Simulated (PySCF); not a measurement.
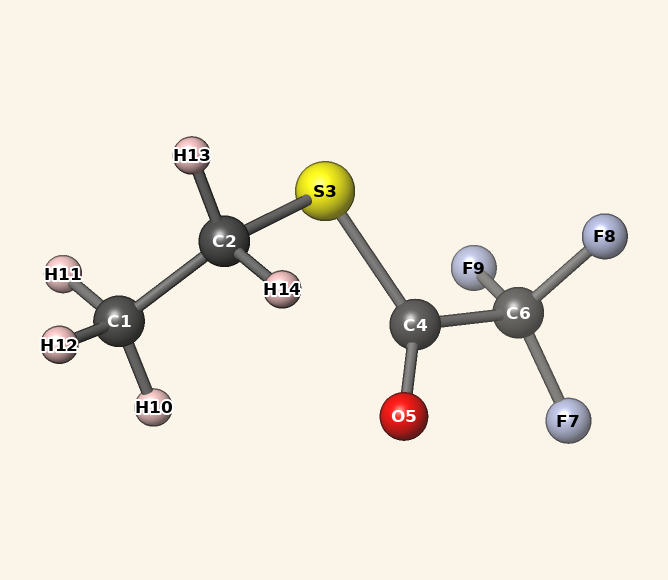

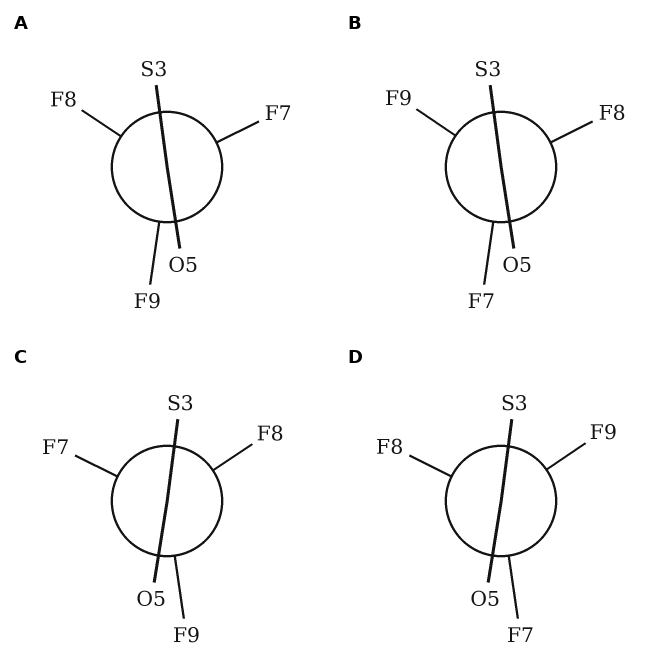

Atoms fade into the background with distance from the viewer. Bonds that would overlap in a projection are set slightly apart. The computed structure is the end point of a PBE0-D3(BJ)/def2-SVP optimisation. No frequency run is at hand to confirm it as a minimum.

Which Newman projection shows the view along C4–C6, with C4 in front?

B. The torsion angle S3–C4–C6–F7 is −169°, antiperiplanar (anti).

The PBE0-D3(BJ)/def2-SVP geometry optimisation behind this (14 atoms in its input) took 76 s of wall time on one thread (processor not recorded).
